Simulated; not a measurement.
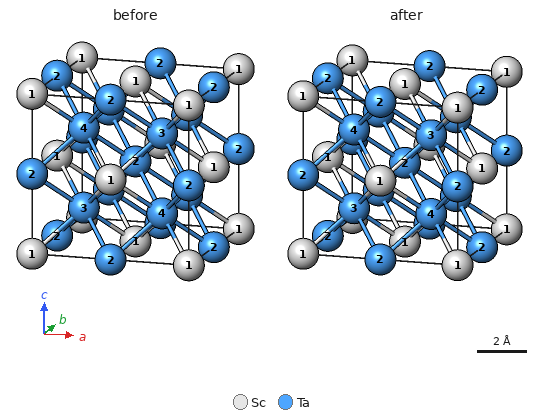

The structure of a crystal of ScTa₃ (built on the BiF3 (D0_3)_225 type) (coarse preliminary run) before (left) and after (right) a relaxation, at one scale.

Style: ball-and-stick. Shown: the conventional cell (4 times the calculation's cell), slightly off an axis. Lengths and directions refer to the drawn axes.

Case: BiF3 (D0_3) type (Fm-3m, No. 225).

The calculation used an electronic-structure code, DFT PBE, scalar-relativistic, plane waves, PAW.

The input:
```yaml
crystal:
  lattice:
    - [0.0, 3.4087814142, 3.4087814142]
    - [3.4087814142, 0.0, 3.4087814142]
    - [3.4087814142, 3.4087814142, 0.0]
  atoms:
    - { symbol: Sc, position: [0.0, 0.0, 0.0] }
    - { symbol: Ta, position: [0.5, 0.5, 0.5] }
    - { symbol: Ta, position: [0.25, 0.25, 0.25] }
    - { symbol: Ta, position: [0.75, 0.75, 0.75] }
basis:
  ecutwfc: 420
kpoints:
  mp_grid: { grid: [4, 4, 4] }
hamiltonian:
  xc: pbe
scf:
  occupations: { method: gaussian, width: 0.1 }
  lower_state_search: "off"
output:
  forces: true
  stress: true
  eigenvalues: true
relax:
  adjacent_minimum: "off"
  f_tol: 0.04
  max_steps: 70
  cell: { stress_tol: 0.4 }
```

Launched with:
```bash
dft run input.yaml --threads 1 --pin off --max-ram 2560MiB --backend cpu --events-out ev --progress --plain --runs-dir out
```

Q: Summarise the run.

A: The atoms keep their places relative to the cell (all moves are under 0.005 Å). The drawn cell changes as follows: a = b = c 6.818 → 6.718 Å (−1.5 %); the volume changes by −4.3 %. Near-neighbour distances that change, for instance: Sc1–Ta2 3.409 → 3.359 Å, Ta3–Ta4 3.409 → 3.359 Å, Ta2–Ta3 2.952 → 2.909 Å, Sc1–Ta3 2.952 → 2.909 Å. The space group stays Fm-3m (No. 225). After 2 accepted moves (4 points after the start) the energy has fallen by 59.6 meV per cell of the calculation. All forces vanish by symmetry, so only the cell relaxes. Pressure: −5.35 GPa at the start and −0.04 GPa at the end. The line search rejected the trial step at point 1 of the run. The SCF was repeated once at an unchanged geometry on a basis and grid sized afresh for the cell, which shifted the energy by 0.9 meV per cell of the calculation at most. The run took 8.3 s on 1 thread of Arm Neoverse V1, with other jobs on the host, peak memory 0.35 GiB.
